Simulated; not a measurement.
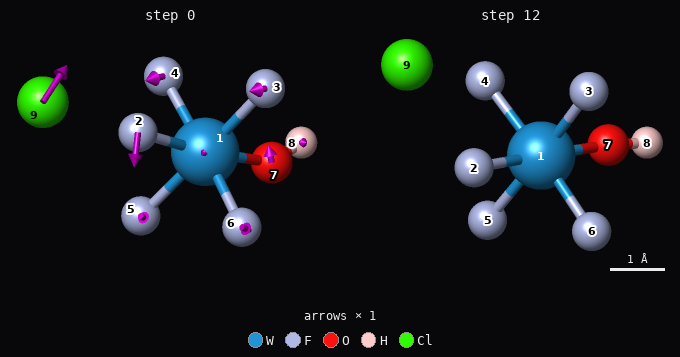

The structure of WHOClF5 (multiplicity 2) before (left) and after (right) a relaxation, at one scale. The purple arrows give the displacements, at their true length.

The picture is a ball-and-stick view, seen from a free direction.

The run was meant to prepare an end point of a later path (reaction) calculation, from a guessed geometry; whether the relaxed structure still is that end point isn't judged here.

Method: UKS PBE/def2-SVP.

Input
```yaml
crystal:
  periodic: [false, false, false]
  atoms:
    - { symbol: W, position_ang: [0.008841, 0.011818, -0.044565] }
    - { symbol: F, position_ang: [-0.020061, -0.001829, 1.819288] }
    - { symbol: F, position_ang: [1.876286, -0.01843, 0.095708] }
    - { symbol: F, position_ang: [-0.006507, 1.881485, 0.094229] }
    - { symbol: F, position_ang: [-1.859455, -0.015541, -0.042995] }
    - { symbol: F, position_ang: [-0.009481, -1.854694, -0.078578] }
    - { symbol: O, position_ang: [0.119588, 0.164437, -1.89071] }
    - { symbol: H, position_ang: [0.413615, 0.640138, -2.68981] }
    - { symbol: Cl, position_ang: [0.004976, -0.014983, 4.520333] }
magnetization:
  spin_polarized: true
  initial_magnetization: 1
basis:
  gaussian: { orbitals: def2-SVP }
hamiltonian:
  xc: pbe
relax:
  f_tol: 0.03
  max_steps: 50
```

Command:
```bash
dft run input.yaml --threads 4 --pin off --max-ram 5120MiB --backend cpu --events-out ev --progress --plain --runs-dir out
```

Question: What changed between the two?

Answer: The largest move after the best rigid fit is that of Cl9, 0.91 Å. Largest moves by element: Cl 0.91 Å, F 0.67 Å, O 0.34 Å, H 0.15 Å, W 0.10 Å. Among the contacts that change: W1–F2 1.864 → 1.880 Å, W1–O7 1.856 → 1.845 Å, O7–H8 0.975 → 0.970 Å. Among the angles between lasting bonds that change: W1–O7–H8 150.8° → 173.8°, F2–W1–F6 90.6° → 86.9°, F2–W1–O7 175.0° → 178.7°. Over 12 geometry steps the energy falls by 0.79 kcal/mol. Largest force component: 0.43 eV/Å at the start, 0.029 eV/Å at the end. Cost: 2.1 min on 4 threads of Arm Neoverse V1, with other jobs on the host, peak memory 0.42 GiB.

Limits of the set-up: the start holds two separate molecules, 2.7 Å apart at their closest, whose relative position is a soft coordinate and is computed without a dispersion correction.
